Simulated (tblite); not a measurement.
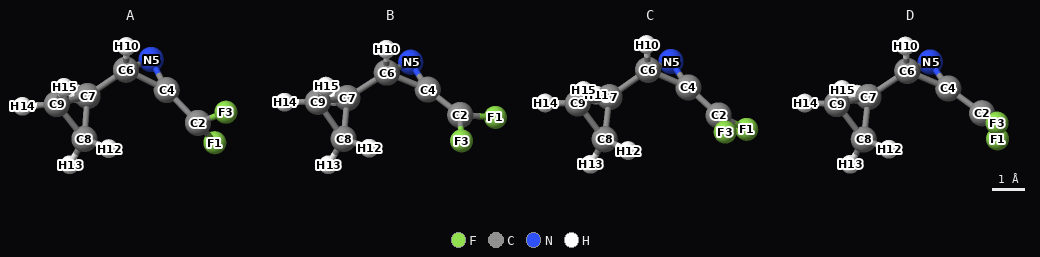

4 geometries from one relaxation of C6H6F2N (multiplicity 2), in shuffled order. The picture is a ball-and-stick view, seen at a tilt.

Computed with tblite 0.8.0, GFN2-xTB geometry optimisation, gas phase. 

Order the frames from highest to lowest energy.

Answer. A, D, C, B. They are steps 0, 12, 21, 75, at +110.7 kJ/mol, +27.6 kJ/mol, +8.64 kJ/mol relative to the last. Over 75 geometry steps the energy falls by 110.7 kJ/mol. F3 moves most after the best rigid fit: 1.20 Å. Largest moves by element: F 1.20 Å, C 0.30 Å, N 0.22 Å, H 0.19 Å. Among the contacts that change: C2–C4 1.483 → 1.338 Å, C4–C6 1.519 → 1.465 Å, F1–C2 1.370 → 1.324 Å, C8–H12 1.117 → 1.080 Å. Bond angles that change, for instance: F1–C2–C4 114.2° → 125.9°, F3–C2–C4 115.0° → 123.7°, C4–C6–C7 113.6° → 121.4°. The run took 1.4 s on 1 thread of AMD EPYC, with other jobs on the host.
